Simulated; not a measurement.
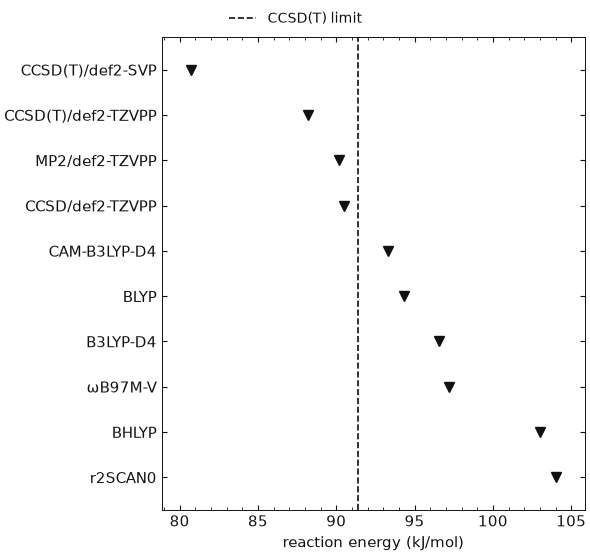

Electronic reaction energy of InBrF₂ ([F][In]([F])[Br]) + SiH₄O (O[SiH3]) → InSiH₃OF₂ ([F][In]([F])[O][SiH3]) + HBr (Br) (SMILES in brackets) at several levels (functionals in def2-TZVPP unless a basis is named), isolated molecules at PBE0-D4 triple-zeta geometries, minima by their frequencies, no zero-point or thermal terms. The line is frozen-core CCSD(T) at the basis limit (MP2 extrapolated from triple and quadruple zeta, plus CCSD(T) less MP2 in a smaller set). No dispersion term is added to BLYP, BHLYP and r2SCAN0. The distance of CCSD(T)/def2-SVP, CCSD(T)/def2-TZVPP, MP2/def2-TZVPP and CCSD/def2-TZVPP to the limit includes basis error. Core potentials past Kr.

What do zero-point energy and temperature add?

Answer. Zero-point change −10.9 kJ/mol; at 298.15 K and 1 bar the CCSD(T) limit plus thermal terms gives an enthalpy of reaction of 83.3 and a free energy of 82.0 kJ/mol (harmonic PBE0-D4 modes, ideal gas).

Give the values.

Answer.
```csv
level,kJ/mol,less CCSD(T) limit
CCSD(T)/def2-SVP,80.7,−10.6
CCSD(T)/def2-TZVPP,88.2,−3.2
MP2/def2-TZVPP,90.2,−1.2
CCSD/def2-TZVPP,90.5,−0.9
CAM-B3LYP-D4,93.3,2.0
BLYP,94.3,3.0
B3LYP-D4,96.5,5.2
ωB97M-V,97.2,5.8
BHLYP,103.0,11.7
r2SCAN0,104.0,12.7
CCSD(T) limit,91.4,0.0
```

Note: no scalar relativity up to krypton; outer-core shells are correlated without core-valence functions, which makes the correlated values less sure; spin-orbit coupling is left out, and with In it can shift these values; one conformer of each flexible molecule.
